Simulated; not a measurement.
## Electronic structure of Ga₂SbP in real space

```cif
data_structure
_symmetry_space_group_name_H-M 'P 1'
_symmetry_Int_Tables_number 1
_cell_length_a 8.1925
_cell_length_b 8.1925
_cell_length_c 8.1925
_cell_angle_alpha 59.778
_cell_angle_beta 59.778
_cell_angle_gamma 59.778
_cell_volume 386.85
loop_
_atom_site_label
_atom_site_type_symbol
_atom_site_fract_x
_atom_site_fract_y
_atom_site_fract_z
_atom_site_occupancy
Ga1 Ga 0.99281 0.99281 0.99281 1
Ga2 Ga 0.00801 0.00801 0.50801 1
Ga3 Ga 0.00801 0.50801 0.00801 1
Ga4 Ga 0.99281 0.49281 0.49281 1
Ga5 Ga 0.50801 0.00801 0.00801 1
Ga6 Ga 0.49281 0.99281 0.49281 1
Ga7 Ga 0.49281 0.49281 0.99281 1
Ga8 Ga 0.50801 0.50801 0.50801 1
Sb1 Sb 0.12426 0.12426 0.12426 1
P1 P 0.12492 0.12492 0.62492 1
P2 P 0.12492 0.62492 0.12492 1
Sb2 Sb 0.12426 0.62426 0.62426 1
P3 P 0.62492 0.12492 0.12492 1
Sb3 Sb 0.62426 0.12426 0.62426 1
Sb4 Sb 0.62426 0.62426 0.12426 1
P4 P 0.62492 0.62492 0.62492 1
```

Space group R3m; a generated structure, not necessarily the stable one.

Method: DFT PBEsol, spin-orbit coupling, plane waves, PAW.

Core electrons are frozen (PAW), and the valence fields are smoothed inside the atomic spheres.

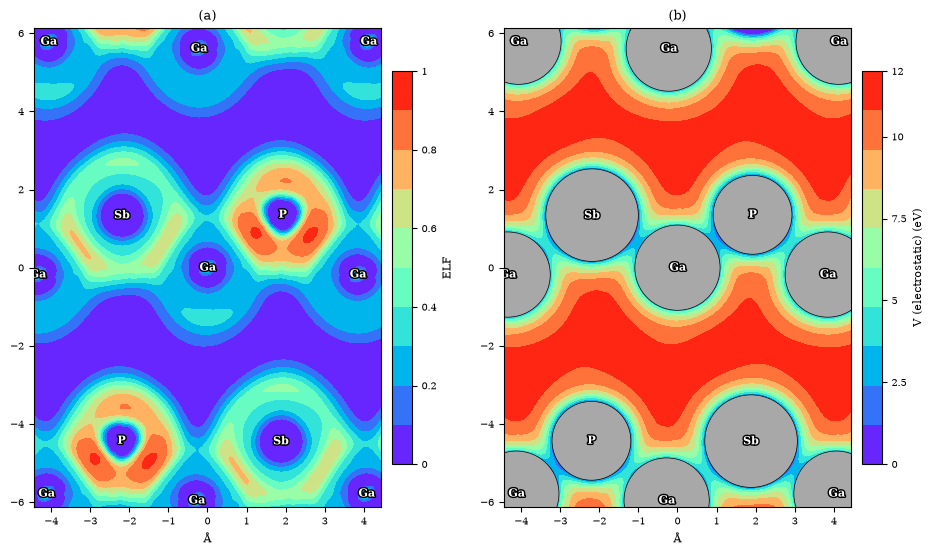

Figure 1. (a) electron localisation function; (b) electrostatic potential (local pseudopotential plus Hartree) felt by an electron on the (11̄0) plane of the calculation cell. Grey discs cover the atomic cores in the potential map.

### What do the fields say about this system?

The plane passes through Ga, P and Sb nuclei. Ga–P (2.35 Å): the ELF peaks at about 0.90 in the valence shell of P, 0.8 Å from its nucleus, and is about 0.75 at the midpoint. Ga–Sb (2.57 Å): the ELF peaks at about 0.70 between the atoms. Ga–P (2.46 Å): the ELF peaks at about 0.90 in the valence shell of P, 0.9 Å from its nucleus, and is about 0.75 at the midpoint. Ga–Sb (2.64 Å): the ELF peaks at about 0.70 between the atoms. Outside the cores the potential energy rises away from the atoms and is highest about 2.5 Å from the nearest atoms; its zero is arbitrary.

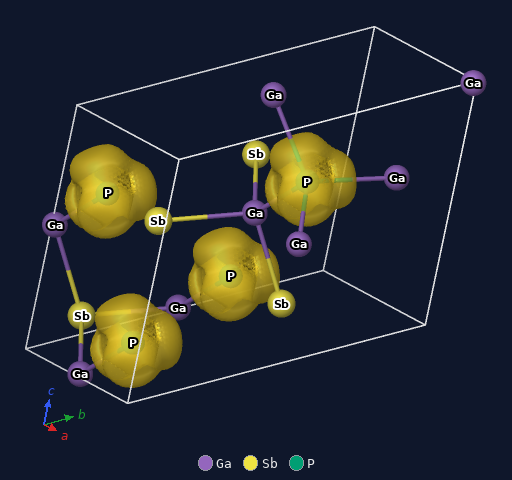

Figure 2. Isosurface of the ELF at 0.75 (yellow), seen slightly off an axis. Core shells and regions of very low density are left out. Sticks mark near contacts.

### Where are the electrons localised?

The surface consists of four regions on P in which the atom's valence shell and bonds are merged, counted in one cell of 16 atoms. Any copies at cell faces, edges or corners count once.

The PBEsol single point with spin-orbit coupling behind this (16 atoms in its input) took 1.7 min of wall time on 8 threads of Arm Neoverse N1, with a peak memory of 7.9 GiB. The command was `dft run input.yaml --threads 8 --pin off --max-ram 24576MiB --backend cpu --events-out ev --progress --plain --runs-dir out`. The host was shared, and the program was a development build.
